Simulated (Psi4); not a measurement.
# N2H4 (hydrazine) at MP3/cc-pVTZ

What is the energy change on altering one bond length of N2H4 (hydrazine) at MP3/cc-pVTZ? 

The calculation is run with Psi4 1.11.

**1. Starting point**

N2H4 has 6 atoms, charge 0, and is taken as a singlet. SMILES: `NN`. The coordinates come from a PBE0-D4/def2-TZVP relaxation. This is one conformer, not always the lowest.

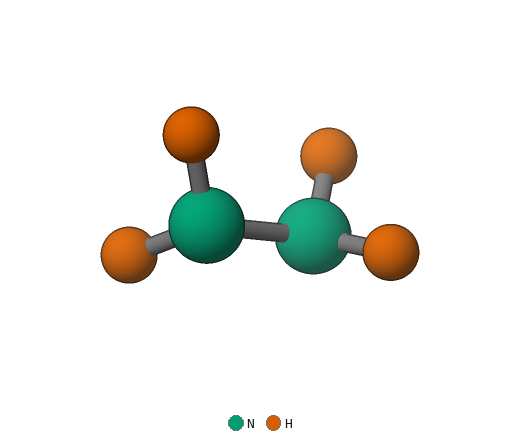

Viewed from a chosen angle; nitrogen teal, hydrogen orange.

**2. A single-point energy at MP3/cc-pVTZ**

Input file run_ase.py:

```python
import numpy as np
from ase.calculators.psi4 import Psi4
from ase import Atoms

a = Atoms(['N', 'N', 'H', 'H', 'H', 'H'], positions=[
    [-0.135100, -0.701700, 0.195900],
    [0.447300, 0.583800, 0.089900],
    [-1.076200, -0.737600, -0.180500],
    [0.438700, -1.352200, -0.322700],
    [0.103900, 1.104700, -0.709700],
    [0.221500, 1.102900, 0.927100],
])
calc = Psi4(atoms=a, method='mp3', basis='cc-pVTZ', memory='1600MB', num_threads=1, charge=0, multiplicity=1, label='h4n2')
calc.psi4.set_options({'puream': True, 'e_convergence': 1e-09, 'd_convergence': 1e-08, 'scf_type': 'pk', 'num_frozen_docc': 2, 'mp_type': 'conv'})
a.calc = calc

print(f'energy: {a.get_potential_energy():.6f} eV')
```

On the command line:

```bash
python run_ase.py
```

h4n2.dat, cut to the lines that bear on the results:

```text
[...]
  Running in c1 symmetry.
[...]
  Nuclear repulsion =   41.833711016275608
[...]
  Multiplicity = 1
[...]
  Nalpha       = 9
  Nbeta        = 9
[...]
    Number of basis functions: 116
[...]
   @RHF iter   1:  -111.13808179086129   -4.99758e-01   3.57890e-03 ADIIS/DIIS
[...]
   @RHF iter  10:  -111.22455466636227   -2.79385e-11   9.06693e-09 DIIS
[...]
    Orbital Energies [Eh]
    ---------------------
    Doubly Occupied:
       1A    -15.561757     2A    -15.561272     3A     -1.255454
       4A     -1.003780     5A     -0.675353     6A     -0.665278
       7A     -0.608485     8A     -0.409034     9A     -0.403933
[...]
  @RHF Final Energy:  -111.22455466636227
   => Energetics <=
    Nuclear Repulsion Energy =             41.8337110162756076
    One-Electron Energy =                -233.8278392408691104
    Two-Electron Energy =                  80.7695735582312437
    Total Energy =                       -111.2245546663622662
[...]
 Multipole Moments:
 ------------------------------------------------------------------------------------
     Multipole            Electronic (a.u.)      Nuclear  (a.u.)        Total (a.u.)
 ------------------------------------------------------------------------------------
 L = 1.  Multiply by 2.5417464519 to convert [e a0] to [Debye]
 Dipole X            :          0.2170149           -0.7676393           -0.5506245
 Dipole Y            :         -0.0819352            0.2898422            0.2079070
 Dipole Z            :          0.1986795           -0.7028019           -0.5041224
 Magnitude           :                                                    0.7749529
[...]
	SCS-MP2 Total Energy (a.u.)        :  -111.66267992643417
	SOS-MP2 Total Energy (a.u.)        :  -111.66213169505485
[...]
	SOS-PI-MP2 Total Energy (a.u.)     :  -111.69579146649275
[...]
	MP2 Total Energy (a.u.)            :  -111.66377638919279
[...]
	SCS-MP3 Total Energy (a.u.)        :  -111.66672452938423
[...]
	MP3 Total Energy (a.u.)            :  -111.67995480099302
[...]
```

The script printed:

```text
energy: -3038.966361 eV
```

It took 30 s on 1 thread of Intel Xeon Platinum 8488C (Sapphire Rapids), shared host; peak memory 1.5 GiB.

**3. The distorted shape**

Input file h4n2.xyz:

```xyz
6
H4N2
N     -0.307240    -0.506550     0.351480
N      0.275160     0.778950     0.245480
H     -1.248340    -0.542450    -0.024920
H      0.438700    -1.352200    -0.322700
H     -0.068240     1.299850    -0.554120
H      0.049360     1.298050     1.082680
```

Input file job.py:

```python
import psi4

psi4.set_memory(1600000000)
psi4.set_num_threads(1)
psi4.set_output_file('h4n2.out', False)

with open('h4n2.xyz') as f:
    atoms = ''.join(f.readlines()[2:])
geom = psi4.geometry('0 1\n' + atoms + 'symmetry c1')

psi4.set_options({
    'puream': True,
    'e_convergence': 1e-09,
    'd_convergence': 1e-08,
    'scf_type': 'pk',
    'num_frozen_docc': 2,
    'mp_type': 'conv',
})

e_tot = psi4.energy('mp3/cc-pVTZ')
print('E =', round(e_tot, 9))
```

On the command line:

```bash
python job.py
```

h4n2.out, cut to the lines that bear on the results:

```text
[...]
  Running in c1 symmetry.
[...]
  Nuclear repulsion =   40.716095706966804
[...]
  Multiplicity = 1
[...]
  Nalpha       = 9
  Nbeta        = 9
[...]
    Number of basis functions: 116
[...]
   @RHF iter   1:  -111.07935446384563   -6.21384e-01   3.59534e-03 DIIS/ADIIS
[...]
   @RHF iter  12:  -111.17430151008220   -4.24905e-12   3.77488e-09 DIIS
[...]
    Orbital Energies [Eh]
    ---------------------
    Doubly Occupied:
       1A    -15.591327     2A    -15.565032     3A     -1.246472
       4A     -0.979028     5A     -0.676861     6A     -0.647524
       7A     -0.562475     8A     -0.409576     9A     -0.393277
[...]
  @RHF Final Energy:  -111.17430151008220
   => Energetics <=
    Nuclear Repulsion Energy =             40.7160957069668044
    One-Electron Energy =                -231.6376494854519024
    Two-Electron Energy =                  79.7472522684029030
    Total Energy =                       -111.1743015100822021
[...]
 Multipole Moments:
 ------------------------------------------------------------------------------------
     Multipole            Electronic (a.u.)      Nuclear  (a.u.)        Total (a.u.)
 ------------------------------------------------------------------------------------
 L = 1.  Multiply by 2.5417464519 to convert [e a0] to [Debye]
 Dipole X            :          0.0749559           -0.6265380           -0.5515820
 Dipole Y            :          0.1331313            0.1298798            0.2630112
 Dipole Z            :          0.3410132           -0.8303292           -0.4893159
 Magnitude           :                                                    0.7828459
[...]
	SCS-MP2 Total Energy (a.u.)        :  -111.62028664448198
	SOS-MP2 Total Energy (a.u.)        :  -111.61998636632256
[...]
	SOS-PI-MP2 Total Energy (a.u.)     :  -111.65426981680260
[...]
	MP2 Total Energy (a.u.)            :  -111.62088720080079
[...]
	SCS-MP3 Total Energy (a.u.)        :  -111.62413082924328
[...]
	MP3 Total Energy (a.u.)            :  -111.63626393984600
[...]
```

Standard output:

```text
E = -111.63626394
```

It took 31 s on 1 thread of Intel Xeon Platinum 8488C (Sapphire Rapids), shared host; peak memory 1.5 GiB.

**4. What came out**

Level: MP3/cc-pVTZ, 2 core orbitals frozen.

| quantity | value |
| --- | --- |
| first shape: total energy | -111.67995 Eh |
| first shape: HOMO energy (Hartree–Fock orbitals) | -10.99 eV |
| first shape: LUMO energy (Hartree–Fock orbitals) | 3.85 eV |
| first shape: HOMO–LUMO gap (Hartree–Fock orbitals) | 14.84 eV |
| first shape: correlation energy (2 core orbitals frozen) | -455.4 mEh |
| distorted shape: total energy | -111.63626 Eh |
| distorted shape: HOMO energy (Hartree–Fock orbitals) | -10.70 eV |
| distorted shape: LUMO energy (Hartree–Fock orbitals) | 3.58 eV |
| distorted shape: HOMO–LUMO gap (Hartree–Fock orbitals) | 14.28 eV |
| distorted shape: correlation energy (2 core orbitals frozen) | -462.0 mEh |
| energy change with the N1–H4 bond stretched from 1.011 to 1.314 Å | 1.189 eV |

With the N1–H4 bond stretched from 1.011 to 1.314 Å the energy rises by 1.19 eV (115 kJ/mol). The first shape isn't relaxed at this level, so the change isn't measured from a minimum.
